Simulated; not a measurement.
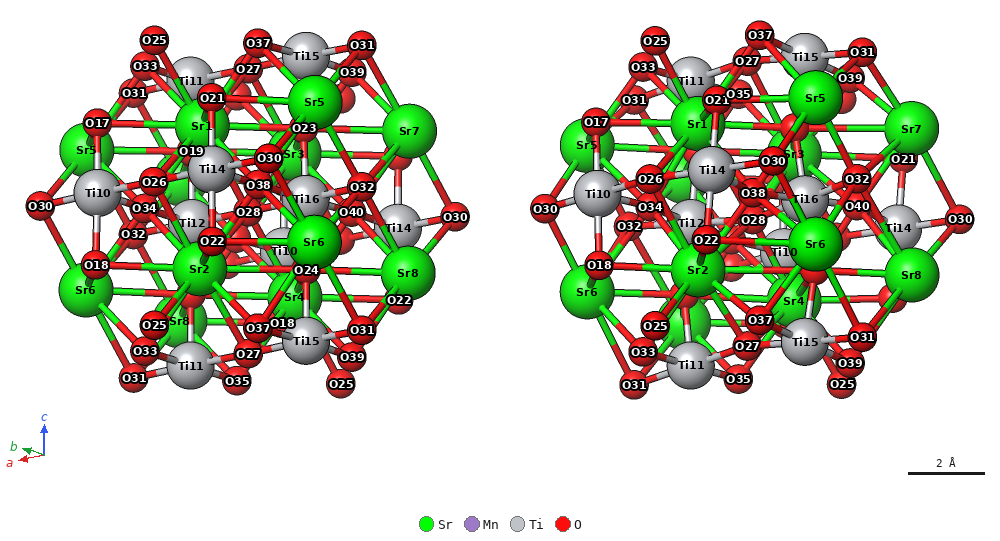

Two geometries of a defect cell of composition Sr₈MnTi₇O₂₄ (cell charge −2), drawn at one scale. One is the start of a relaxation, the other its converged end. A ball-and-stick model of the atoms within 5.8 Å of the atom that moves most (axes of the cell of the calculation), seen from a free direction.

Method: DFT, PBEsol, PAW, plane waves. (plane-wave cutoff 420 eV; k-point mesh 1 × 1 × 1; mesh shifted by (0.25, 0.25, 0.25); collinear spin; atoms relaxed in a fixed cell; force threshold 0.03 eV/Å; at most 80 steps)

Which of the two is the end point?

The right one is the relaxed one. The energy falls by 0.541 eV per cell of the calculation in 8 geometry steps. The largest force component goes from 1 to 0.019 eV/Å. The largest moves, 0.27 Å, are those of O atoms. By element the largest moves are O 0.27 Å, Sr 0.13 Å, Ti 0.05 Å, Mn 0.03 Å. The cell stays as it was. Some distances before and after: O–Sr 2.731 → 3.116 Å, O–Sr 2.768 → 3.116 Å, O–Sr 2.810 → 3.103 Å, O–Sr 2.827 → 3.099 Å. Bond angles that change, for instance: Ti–O–Ti 179.1° → 164.3°, Ti–O–Ti 177.5° → 163.4°, Ti–O–Ti 177.9° → 163.8°. The run took 16 s on 1 × NVIDIA GB200 with 8 threads of Arm Neoverse-V2, peak memory 1.7 GiB.

Limits of the set-up: the periodic images lie only 7.8 Å apart, so the values are limited by the cell's size; the cell is charged, on a uniform background, and energies carry no finite-size correction.
